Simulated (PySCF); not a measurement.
Consider C4H8FOSi (doublet).

Input

```
{"job": {"kind": "epr", "basis": "pcH-1"}, "charge": 0, "multiplicity": 2}
O     -2.660242    -0.250835    -0.584521
C     -1.711280     0.292789     0.088613
C     -0.671601    -0.664773     0.851467
C      0.427932     0.287793     0.389612
Si     1.978443    -0.513989    -0.376091
F      1.477909    -1.541279    -1.502593
C     -0.512582     1.005067    -0.596801
H     -2.096150     0.938071     0.907487
H     -0.681688    -1.628484     0.349602
H     -0.801399    -0.798597     1.921893
H      0.706199     0.963182     1.201122
H      2.769800     0.480851    -1.081617
H      2.682789    -1.328101     0.601527
H     -0.492140     2.092134    -0.562362
H     -0.420403     0.674157    -1.629250
```

Run with:

```sh
OMP_NUM_THREADS=1 python probes_run.py task.json out
```

Geometry: GFN2-xTB.

All numbers below come from UKS B3LYP, pcH-1 on C F H O Si, non-relativistic, mean-field spin-orbit, GIAO (PySCF 2.14.0, density-fitted response routines).

What can the converged electron density, electron localisation function and spin density tell about the bonding?

C–O (1.28 Å): the density is about 2.8 e/Å³ at the midpoint; the ELF peaks at about 0.90 between the atoms; a polar covalent bond.
Si–F (1.60 Å): ρ is about 1.1 e/Å³ halfway; the ELF peaks at about 0.85 in the valence shell of F, 0.6 Å from its nucleus, and is about 0.50 at the midpoint.
C–Si (1.91 Å): ρ at the midpoint is about 0.94 e/Å³; the ELF peaks at about 0.95 between the atoms: localised, covalent bonding.
C–H (1.11 Å): the density is about 1.9 e/Å³ at the midpoint; the ELF climbs to about 1 towards the hydrogen, as it does in any bond to H: an ordinary covalent bond to hydrogen.
The unpaired spin (1 electron) lies mostly on O1 (about 0.7), C3 (about 0.1) and H8 (about 0.1), in electrons by Hirshfeld's partition.

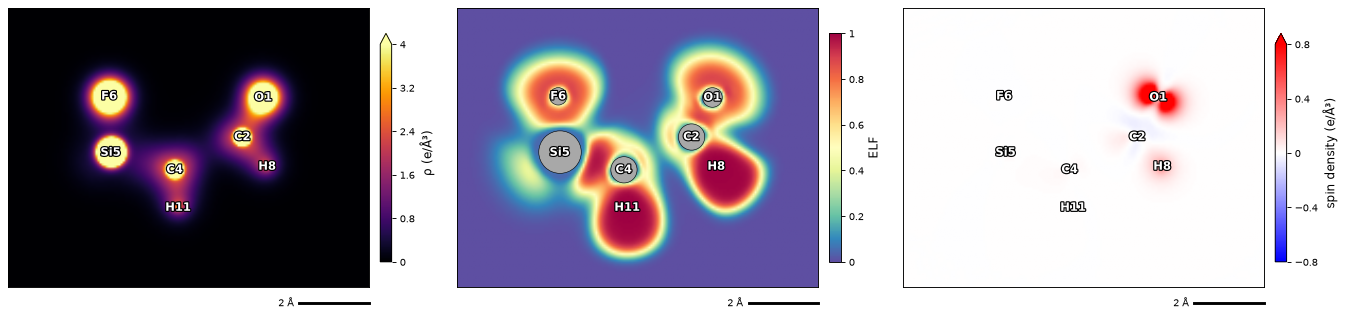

Computed electron density, electron localisation function and spin density on the plane of atoms Si5, C4 and H11, in this order. Grey discs cover the atomic cores in the ELF map. 

The PySCF run behind this (15 atoms in its input) needed 77 s of wall time on one thread of Arm Neoverse V1, with a peak memory of 0.98 GiB. The host was shared, so the time is rough.
